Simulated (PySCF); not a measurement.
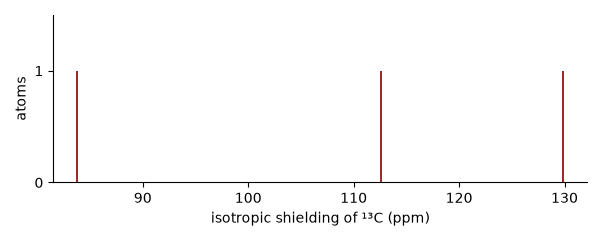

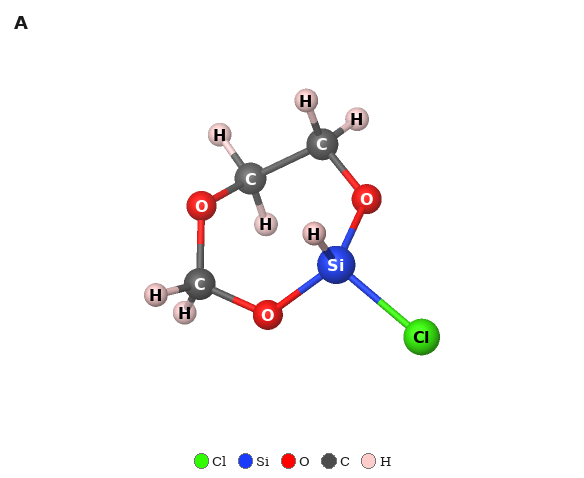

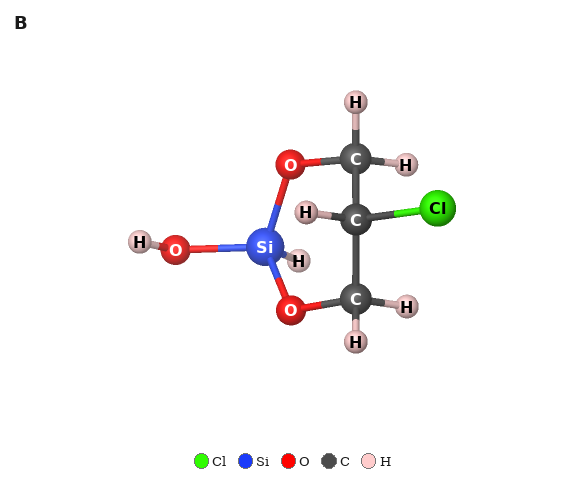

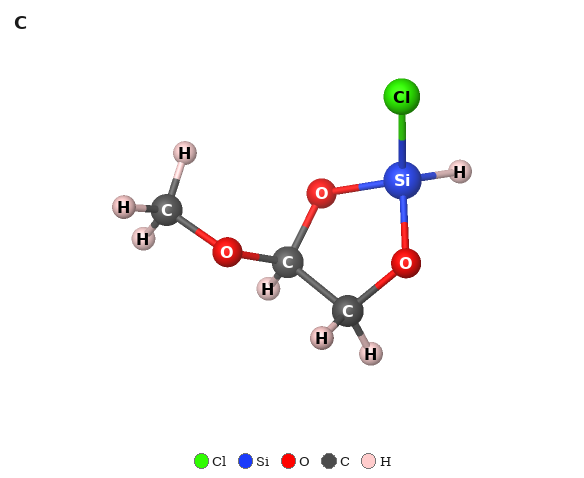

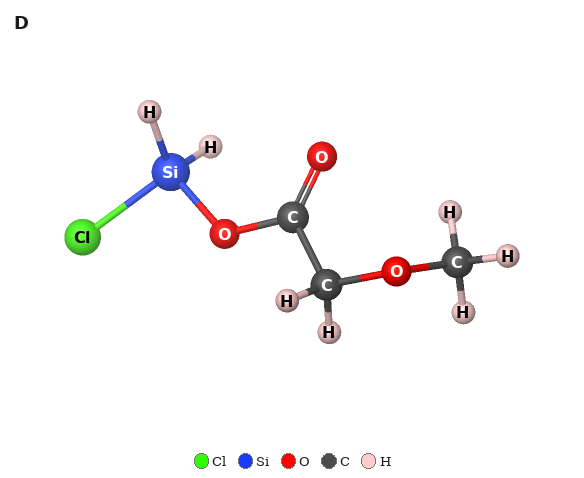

The sticks are computed shieldings of one of the molecules, for one fixed geometry (GFN2-xTB) with near-equal lines merged to their mean. Low shielding means a high chemical shift. Method: GIAO PBE0/pcSseg-1 NMR shielding, non-relativistic, gas phase (PySCF 2.14.0).

> Match the spectrum to a structure.

C, `CO[C@@H]1CO[Si@H](Cl)O1`. Its 3 C atoms give lines at 83.8, 112.6, 129.9 ppm.

The geometry is semi-empirical. Around Si such bond lengths and angles can be off by a tenth of an ångström or more and by several degrees, and values that hang on the shape move with them.

Cost: 4 timed runs behind this (PBE0/pcSseg-1 NMR shielding; inputs of 15 atoms) took 53 to 67 s of wall time each, on one thread of Arm Neoverse N1. The hosts were shared with other jobs, which can slow a run.
